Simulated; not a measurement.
# How the atoms sit in SnO

SnO in the cubic space group F4̄3m, a = 5.323 Å. The picture shows the structure after relaxing cell and atoms with LDA.

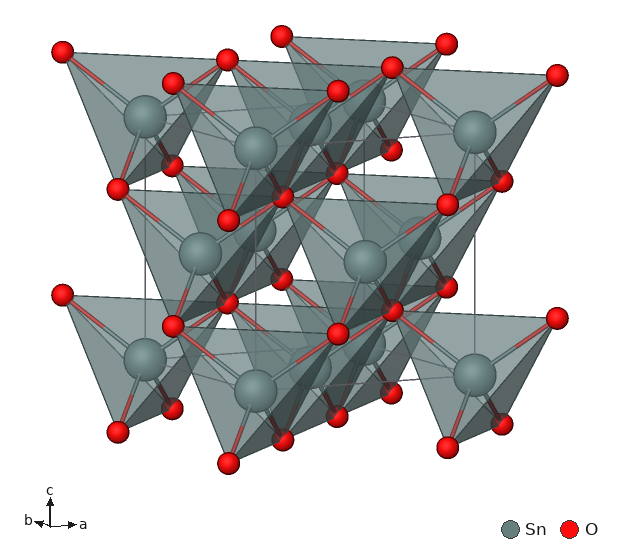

The Sn atoms sit inside the shaded polyhedra. Thin lines mark the conventional cell. Atoms beyond the cell are drawn where they complete the neighbours of those inside.

Each Sn has four O neighbours, 2.30 Å away, at the corners of a regular tetrahedron. The SnO₄ tetrahedra share corners with one another. Each O is bound to four Sn. The bonds link all atoms into one three-dimensional net.

With 4 formula units in a cell of 150.8 Å³ the density is 5.93 g/cm³. This arrangement was built for the calculation; it isn't taken from a measured crystal.

Run time: 2.4 s on 4 threads of Arm Neoverse V2, shared host (cell relaxation, LDA, SnO, 2 atoms, k-mesh 12×12×12, cutoff 420 eV).
